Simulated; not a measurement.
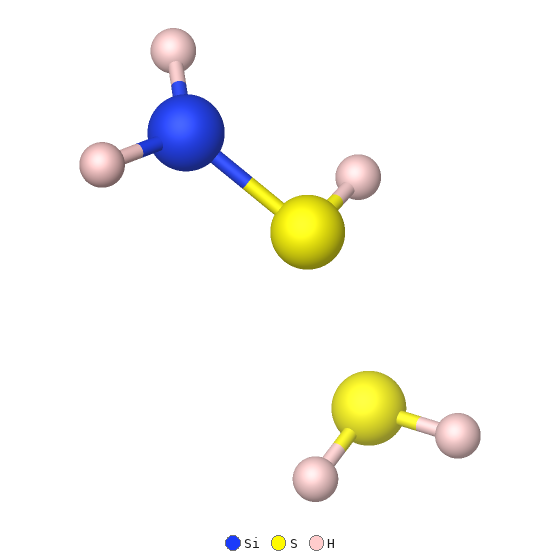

Charge +1, singlet. The computed structure is the end point of a PBE-D4/def2-SVP optimisation. No frequency run is at hand to confirm it as a minimum. Level of theory: RKS PBE-D4/def2-SVP.

What is the dispersion correction?

Answer. −13.8 kJ/mol.

Cost: the run behind this (8 atoms in its input) took 36 s (wall time) on 2 threads of Arm Neoverse V2. The host was shared, and the program was a development build.
